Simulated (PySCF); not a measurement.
## Geometry relaxation of CH7BClNSi

System: CH7BClNSi, SMILES NB(Cl)C[SiH3].
Method: PBE0-D3(BJ)/def2-SVP geometry optimisation, gas phase (PySCF 2.14.0).

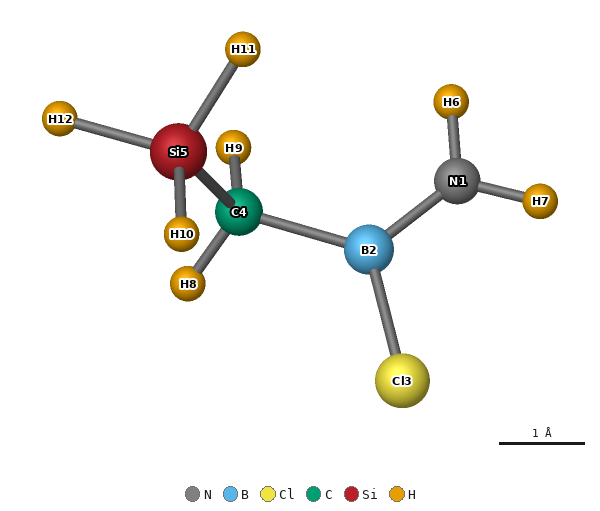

The input geometry (ball-and-stick view, seen at a tilt; atoms are numbered from 1 in the order of the input). Bond lengths as drawn: B–C 1.60 Å, B–Cl 1.75 Å, B–N 1.36 Å, C–H 1.08 to 1.11 Å, C–Si 1.88 Å, H–N 1.02 Å and H–Si 1.44 to 1.48 Å.

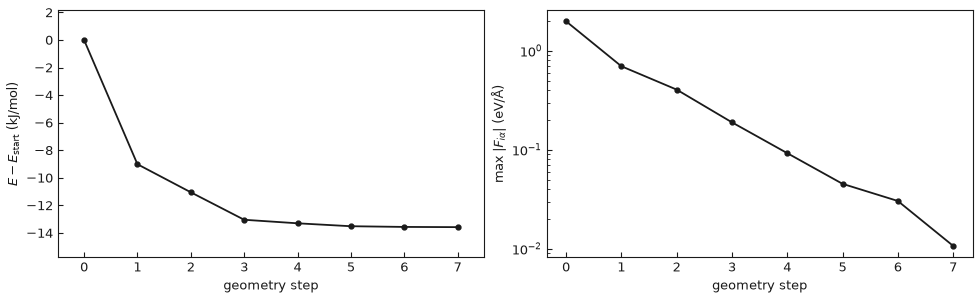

Progress of the relaxation, step by step (steps are counted from 0).

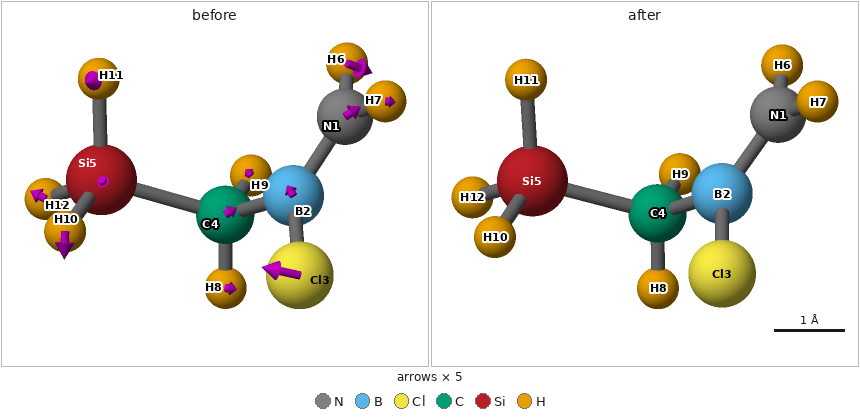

Before (left) and after (right) the relaxation, at one scale (ball-and-stick view, seen at a tilt). The pink arrows give the displacements, magnified 5 times. After 7 geometry steps the energy has fallen by 13.6 kJ/mol. Largest force component: 2 eV/Å at the start, 0.011 eV/Å at the end. The largest move after the best rigid fit is that of Cl3, 0.12 Å. By element the largest moves are Cl 0.12 Å, H 0.10 Å, N 0.06 Å, C 0.04 Å, B 0.04 Å, Si 0.03 Å. Distances before and after: Si5–H10 1.441 → 1.493 Å, B2–C4 1.604 → 1.566 Å, B2–Cl3 1.752 → 1.788 Å, N1–B2 1.357 → 1.393 Å. Among the angles that change: H6–N1–H7 110.3° → 114.6°, C4–Si5–H12 106.8° → 110.6°, B2–N1–H6 125.9° → 122.7°. (Atoms are counted from 1 in the order of the input.)

These pictures come from the run below.

Input:
```
{"job": {"xc": "PBE0", "basis": "def2-SVP", "d3": "d3bj", "grid": 1, "shake": 0.01, "kind": "geom"}, "charge": 0, "multiplicity": 1}
N     -1.993430     0.316600     0.397210
B     -1.020220    -0.544270     0.005390
Cl    -1.398070    -1.610200    -1.332200
C      0.441370    -0.557540     0.666860
Si     1.664440     0.470560    -0.332170
H     -1.913660     1.009960     1.138940
H     -2.906500     0.381960    -0.050570
H      0.817350    -1.568560     0.727150
H      0.374500    -0.164310     1.707450
H      1.801220    -0.036270    -1.673890
H      1.210040     1.870870    -0.347360
H      2.962640     0.402930     0.378320
```

The first line tells a small driver script what to run in PySCF; the rest is the geometry in Å.

Command:
```bash
OMP_NUM_THREADS=1 python <driver script> task.json out
```

Log:
```
step   0  E = -870.97606109  max force = 0.038695
step   1  E = -870.97949389  max force = 0.013594
step   2  E = -870.98026944  max force = 0.007891
step   3  E = -870.98102848  max force = 0.003685
step   4  E = -870.98112637  max force = 0.001799
step   5  E = -870.98120715  max force = 0.000882
step   6  E = -870.98122653  max force = 0.000590
step   7  E = -870.98123237  max force = 0.000208
optimisation converged
```

Trajectory as extended XYZ (Å, eV, eV/Å), 8 frames, from step=0 to step=7:
```
12
Properties=species:S:1:pos:R:3:forces:R:3 step=0 energy=-23700.46581
N    -1.9934    0.3166    0.3972   -1.8162   1.6510   0.7222
B    -1.0202   -0.5443    0.0054    1.9898  -0.4955   0.3845
Cl   -1.3981   -1.6102   -1.3322   -0.0665  -0.6007  -0.6707
C     0.4414   -0.5575    0.6669   -1.2702   0.6503  -0.0369
Si    1.6644    0.4706   -0.3322   -0.2400  -0.1496   1.2638
H    -1.9137    1.0100    1.1389    0.2670  -0.3097  -0.1539
H    -2.9065    0.3820   -0.0506    0.3115  -0.2103  -0.0029
H     0.8174   -1.5686    0.7271    0.2889  -0.7163  -0.0068
H     0.3745   -0.1643    1.7074    0.1640  -0.0267  -0.3730
H     1.8012   -0.0363   -1.6739    0.1065  -0.3220  -0.9921
H     1.2100    1.8709   -0.3474   -0.0969   0.4514  -0.1135
H     2.9626    0.4029    0.3783    0.3620   0.0782  -0.0207
12
Properties=species:S:1:pos:R:3:forces:R:3 step=1 energy=-23700.55922
N    -2.0310    0.2686    0.6402    0.6990  -0.6018  -0.0136
B    -1.0293   -0.5650    0.1288   -0.2756  -0.0605  -0.5416
Cl   -1.4779   -1.6689   -1.2296    0.0441   0.2130   0.2672
C     0.4642   -0.5367    0.5879    0.1254  -0.1785   0.0119
Si    1.5878    0.4971   -0.5233    0.0686  -0.0179  -0.1266
H    -1.8256    0.7675    1.4869   -0.1708   0.3919   0.2783
H    -3.0043    0.1572    0.4172   -0.2781   0.0710  -0.1084
H     0.8766   -1.5636    0.5937   -0.0418   0.1304  -0.0323
H     0.5824   -0.1324    1.6032   -0.0330   0.0720   0.1508
H     1.6661   -0.0491   -1.9153   -0.0719   0.0039   0.0742
H     1.1013    1.9101   -0.5926   -0.0299  -0.0105   0.0107
H     2.9800    0.5212    0.0293   -0.0361  -0.0129   0.0294
12
Properties=species:S:1:pos:R:3:forces:R:3 step=2 energy=-23700.58033
N    -2.0018    0.2477    0.6783   -0.4058  -0.1721  -0.0005
B    -1.0087   -0.5724    0.1399    0.0829   0.1909   0.0372
Cl   -1.4797   -1.6447   -1.2208   -0.0034   0.0918   0.1261
C     0.4871   -0.5543    0.5947    0.0769  -0.0559   0.1079
Si    1.5860    0.4917   -0.5251    0.0211  -0.0040  -0.0242
H    -1.9378    0.8612    1.4818    0.3618  -0.1081  -0.0899
H    -2.9566    0.1489    0.3593   -0.0561   0.0396  -0.1105
H     0.9001   -1.5766    0.5791    0.0125   0.0101  -0.0099
H     0.6089   -0.1604    1.6193   -0.0566   0.0001  -0.0350
H     1.6229   -0.0486   -1.9169   -0.0288  -0.0014   0.0032
H     1.0848    1.9005   -0.5699   -0.0036   0.0037  -0.0039
H     2.9850    0.5129    0.0065   -0.0008   0.0052  -0.0005
12
Properties=species:S:1:pos:R:3:forces:R:3 step=3 energy=-23700.60098
N    -2.0071    0.2345    0.6693   -0.1895   0.0017   0.1652
B    -1.0054   -0.5742    0.1370   -0.0262   0.0453  -0.0717
Cl   -1.4825   -1.6383   -1.2199    0.0366  -0.0356  -0.0280
C     0.4881   -0.5557    0.6025    0.0019   0.0062   0.1073
Si    1.5802    0.4920   -0.5220    0.0045   0.0109  -0.0040
H    -1.8755    0.8380    1.4726    0.0601  -0.0410  -0.1077
H    -2.9672    0.1798    0.3464    0.1355   0.0370   0.0095
H     0.9055   -1.5752    0.5876    0.0071  -0.0199   0.0030
H     0.5988   -0.1592    1.6277   -0.0293  -0.0112  -0.0481
H     1.6069   -0.0558   -1.9099   -0.0109  -0.0033  -0.0131
H     1.0684    1.8972   -0.5704    0.0047   0.0044  -0.0040
H     2.9802    0.5228    0.0055    0.0055   0.0055  -0.0083
12
Properties=species:S:1:pos:R:3:forces:R:3 step=4 energy=-23700.60365
N    -2.0008    0.2301    0.6747   -0.0244  -0.0925   0.0016
B    -1.0099   -0.5809    0.1270    0.0612  -0.0187  -0.0389
Cl   -1.4504   -1.6525   -1.2353   -0.0646   0.0388   0.0066
C     0.4789   -0.5602    0.6073    0.0410   0.0059   0.0417
Si    1.5675    0.4914   -0.5194   -0.0059  -0.0093   0.0098
H    -1.8168    0.8326    1.4655   -0.0564   0.0383  -0.0240
H    -2.9604    0.2206    0.3541    0.0317   0.0313   0.0151
H     0.9004   -1.5783    0.5959    0.0066  -0.0054   0.0080
H     0.5756   -0.1617    1.6315    0.0020   0.0043  -0.0032
H     1.5898   -0.0619   -1.9057   -0.0004   0.0010  -0.0075
H     1.0478    1.8937   -0.5732    0.0036   0.0031   0.0007
H     2.9687    0.5331    0.0039    0.0054   0.0033  -0.0098
12
Properties=species:S:1:pos:R:3:forces:R:3 step=5 energy=-23700.60584
N    -2.0029    0.2241    0.6771    0.0419  -0.0370   0.0453
B    -1.0058   -0.5812    0.1318    0.0181  -0.0047  -0.0279
Cl   -1.4649   -1.6400   -1.2336   -0.0010  -0.0103  -0.0192
C     0.4850   -0.5624    0.6123   -0.0121  -0.0010  -0.0053
Si    1.5692    0.4899   -0.5190   -0.0082  -0.0064   0.0021
H    -1.8288    0.8392    1.4596   -0.0262   0.0415   0.0103
H    -2.9570    0.2187    0.3437   -0.0151   0.0116  -0.0111
H     0.9068   -1.5805    0.5996   -0.0008  -0.0013   0.0068
H     0.5826   -0.1641    1.6361   -0.0020   0.0068   0.0045
H     1.5827   -0.0629   -1.9059    0.0009   0.0016  -0.0021
H     1.0493    1.8923   -0.5701    0.0027   0.0005   0.0024
H     2.9740    0.5329   -0.0054    0.0018  -0.0013  -0.0058
12
Properties=species:S:1:pos:R:3:forces:R:3 step=6 energy=-23700.60637
N    -2.0019    0.2216    0.6817   -0.0012  -0.0092   0.0304
B    -1.0040   -0.5810    0.1333    0.0006   0.0079  -0.0038
Cl   -1.4648   -1.6350   -1.2356    0.0053  -0.0091  -0.0136
C     0.4862   -0.5633    0.6145   -0.0051  -0.0022  -0.0058
Si    1.5686    0.4877   -0.5197   -0.0027  -0.0026  -0.0010
H    -1.8335    0.8450    1.4595   -0.0023   0.0088  -0.0047
H    -2.9538    0.2204    0.3402    0.0043   0.0041  -0.0045
H     0.9076   -1.5816    0.6024   -0.0003  -0.0009   0.0063
H     0.5835   -0.1641    1.6380   -0.0016   0.0047  -0.0023
H     1.5768   -0.0645   -1.9069    0.0002   0.0011  -0.0006
H     1.0502    1.8908   -0.5688    0.0016   0.0002   0.0025
H     2.9756    0.5299   -0.0121    0.0013  -0.0027  -0.0028
12
Properties=species:S:1:pos:R:3:forces:R:3 step=7 energy=-23700.60653
N    -2.0023    0.2187    0.6869   -0.0025   0.0001   0.0049
B    -1.0037   -0.5803    0.1343   -0.0032   0.0050   0.0078
Cl   -1.4625   -1.6304   -1.2388    0.0032  -0.0017  -0.0046
C     0.4862   -0.5632    0.6163   -0.0032  -0.0012  -0.0107
Si    1.5678    0.4851   -0.5211    0.0013  -0.0015  -0.0018
H    -1.8329    0.8481    1.4598    0.0026  -0.0012   0.0001
H    -2.9519    0.2247    0.3393    0.0009  -0.0014  -0.0013
H     0.9070   -1.5819    0.6062   -0.0006  -0.0004   0.0053
H     0.5829   -0.1620    1.6391    0.0006   0.0044  -0.0013
H     1.5705   -0.0670   -1.9083   -0.0002   0.0010   0.0001
H     1.0522    1.8893   -0.5685    0.0010   0.0000   0.0021
H     2.9769    0.5249   -0.0189    0.0002  -0.0032  -0.0005
```

Key numbers:

| quantity | value |
| --- | --- |
| outcome | converged |
| total energy | −870.981232 hartree |
| dipole moment | 2.75 D |
| point group | C1 |
| hardware | 1 CPU thread, shared host |
| wall time | 38 s |
| peak memory | 0.47 GiB |

Hardware used: one thread of Arm Neoverse V1. The machine was shared with other jobs.
